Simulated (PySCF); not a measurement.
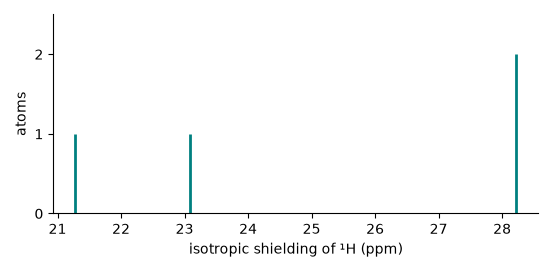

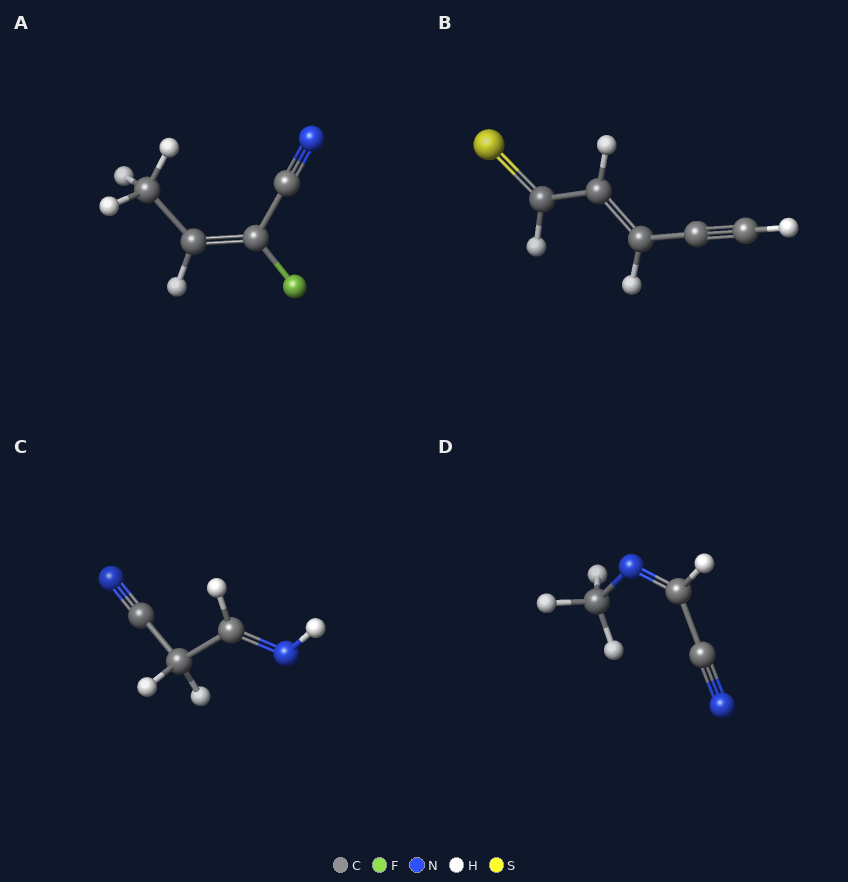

The sticks are computed shieldings of one of the molecules, for one fixed geometry (PBE0-D3(BJ)/def2-SVP) with near-equal lines merged to their mean. Low shielding means a high chemical shift. Method: GIAO B3LYP/pcSseg-2 NMR shielding, non-relativistic, gas phase (PySCF 2.14.0).

> Which molecule gives this pattern?

C, `[H]/N=C/CC#N`. Its 4 H atoms give lines at 21.28, 23.09, 28.22 (2 atoms) ppm.

Time and hardware: 4 timed runs behind this (B3LYP/pcSseg-2 NMR shielding; inputs of 9 to 10 atoms) took 17 to 33 s of wall time each, on one thread (processor not recorded).
